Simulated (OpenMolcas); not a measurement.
Pr⁴⁺ complex: multiconfigurational calculation

Pr⁴⁺ with 6 ligands (Cl; octahedron, 2.665 Å), embedded in Cs2ZrCl6 by model potentials and point charges, whose field is part of the energies. Computed at this level: state-averaged SS-CASPT2, IPEA shift 0.25, imaginary shift 0.1 hartree, closed shells 5s 5p of the metal and the valence shells of the ligands correlated, active space 1 electron in the shell 4f, basis ANO-RCC-VDZP on the metal and ANO-RCC-VDZP on the ligands, DKH2 scalar Hamiltonian, spin-orbit coupling by RASSI with atomic mean-field integrals (OpenMolcas).

Summary:

| quantity | value |
| --- | --- |
| outcome | converged |
| energy of the lowest spin-free term | −11996.88899 hartree |
| energy of the lowest spin-orbit level | −11996.89577 hartree |
| CASPT2 correlation energy | −1.2060 hartree |
| largest spread among components of a term | 116.5 cm⁻¹ |
| lowest reference weight | 0.666 |
| hardware | 1 thread of Arm Neoverse V2, 24 GiB of memory available, shared host |
| wall time | 30 s |
| peak memory | 0.6 GiB |

Remarks:

The components of ²T1, which symmetry makes degenerate, are split by 116 cm⁻¹ in CASPT2. This is an artefact; the levels of such states rest on averages and are uncertain by about as much. To bear in mind: covalent bonds, ligand orbitals missing from the active space; the geometry is set by hand, with no relaxation.

The input:
```
&GATEWAY
Basis set
Pr.ANO-RCC-VDZP.
Pr1 0.0 0.0 0.0 Angstrom
End of basis
Basis set
Cl.ANO-RCC-VDZP.
L1 2.665000 0.000000 0.000000 Angstrom
L2 0.000000 2.665000 0.000000 Angstrom
L3 0.000000 0.000000 2.665000 Angstrom
End of basis
Basis set
Cs.EMB-AIMP.Seijo.0s.0s.ECP.Cs2ZrCl6.
PseudoCharge
* 4 symmetry-unique lattice sites within 7.6 angstrom
End of basis
Basis set
Cl.EMB-AIMP.Seijo.0s.0s.ECP.Cs2ZrCl6.
PseudoCharge
* 12 symmetry-unique lattice sites within 7.6 angstrom
End of basis
Basis set
Zr.EMB-AIMP.Seijo.0s.0s.ECP.Cs2ZrCl6.
PseudoCharge
* 6 symmetry-unique lattice sites within 7.6 angstrom
End of basis
Symmetry
XYZ
AngMom=0.0 0.0 0.0
AMFI
RICD
XField
1385 Angstrom 0
* Evjen-weighted lattice charges
&SEWARD
&RASSCF
FileOrb=start.orb
Symmetry=2
Spin=2
nActEl=1 0 0
Inactive=42 39
Ras2=0 7
CIRoot=7 7 1
SDav=7
CIMx=300
Iter=150 100
PrWF=0.3
OrbListing=Nothing
MaxOrb=0
LevShft=1.0
>>> COPY $Project.JobIph JOB001
&RASSI
NrOfJobIphs=1 7
1 2 3 4 5 6 7
IphNames
JOB001
EJob
SpinOrbit
DIPRint=1.0
SOCoupling=1000.0
Subsets=2
Property=9
'ANGMOM' 1 'ANGMOM' 2 'ANGMOM' 3 'MLTPL  1' 1 'MLTPL  1' 2 'MLTPL  1' 3
'AMFI' 1 'AMFI' 2 'AMFI' 3
SOProperty=3
'ANGMOM' 1 'ANGMOM' 2 'ANGMOM' 3
>>> COPY JOB001 $Project.JobIph
&CASPT2
Multistate=7 1 2 3 4 5 6 7
NoMult
Frozen=29 24
IPEA=0.25
Imaginary=0.1
MaxIter=60
WThr=0.0 0.3 0.05
PrWF=0.5
NoMix
```

The file start.orb holds starting orbitals from an earlier step. A driver script formed the levels outside the program, from RASSI's spin-orbit matrix and the CASPT2 energies (for multi-state variants, the effective Hamiltonian), averaged over the components of each term or state. The log and the time are those of the CASPT2 step.

Run as:
```bash
OMP_NUM_THREADS=1 MOLCAS_MEM=2457 MOLCAS_PROJECT=a pymolcas a.inp > a.log  # once for each step of the input, in one work folder
```

The program's output (extracts):
```
--- CASPT2 ---
Orbital specifications:
      -----------------------

      Symmetry species                           1   2
                                                ag  au
      Frozen orbitals                           29  24
      Inactive orbitals                         13  15
      Active orbitals                            0   7
      Secondary orbitals                        48  40
      Deleted orbitals                           0   0
      Number of basis functions                 90  86
Type of calculation                        SS-CASPT2
      Fock operator                              state-specific
      IPEA shift                                 0.25
      Real shift                                 0.00
      Imaginary shift                            0.10
      The input orbitals will be transformed to quasi-canonical
Reference energy:      -11995.6829952253
      E2 (Non-variational):      -1.2037019146
      Shift correction:          -0.0022943019
      E2 (Variational):          -1.2059962165
      Total energy:          -11996.8889914418
      Residual norm:              0.0000006033
      Reference weight:           0.66675
      Contributions to the CASPT2 correlation energy
      Active & Virtual Only:          0.0000000000
      One Inactive Excited:          -0.0286549830
      Two Inactive Excited:          -1.1750469316
Reference energy:      -11995.6799907217
      E2 (Non-variational):      -1.2043959444
      Shift correction:          -0.0023210680
      E2 (Variational):          -1.2067170124
      Total energy:          -11996.8867077341
      Residual norm:              0.0000001766
      Reference weight:           0.66638
      Contributions to the CASPT2 correlation energy
      Active & Virtual Only:         -0.0000000000
      One Inactive Excited:          -0.0304644593
      Two Inactive Excited:          -1.1739314851
::    CASPT2 Root  1     Total energy: -11996.88899144
::    CASPT2 Root  2     Total energy: -11996.88670773
::    CASPT2 Root  3     Total energy: -11996.88679208
::    CASPT2 Root  4     Total energy: -11996.88679323
::    CASPT2 Root  5     Total energy: -11996.87866157
::    CASPT2 Root  6     Total energy: -11996.87866151
::    CASPT2 Root  7     Total energy: -11996.87813093
```

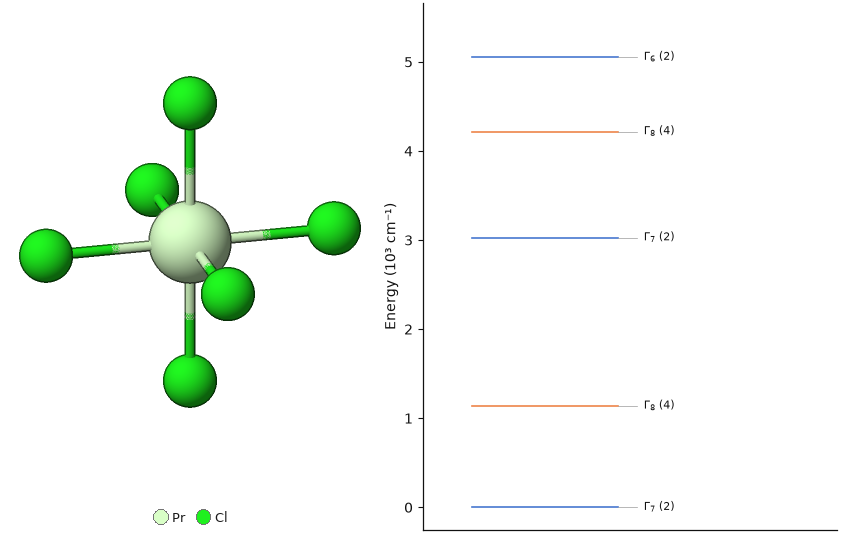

Fig. 1: Pr⁴⁺ (4f) as a dopant in Cs₂ZrCl₆, a cluster with its 6 nearest Cl⁻ at 2.665 Å (octahedron) embedded in model potentials and point charges; the geometry was set, not optimised, and its levels. Labels give the representation in O, Td, D4 or D3 as the site allows (double group for half-integer spin) where it could be assigned and, in brackets, the degeneracy; spin-free states, where drawn, share the zero of the spin-orbit levels. The ground level is Γ₇, a Kramers doublet, 100 % from states of spin multiplicity 2, effective J = 2.54, with |mJ| = 3/2 the largest share (83 %). Its principal g values are 1.29, 1.29 and 1.29, isotropic. The next level lies at 1,140 cm⁻¹ (Γ₈). The lowest J multiplet spreads over 1,140 cm⁻¹.
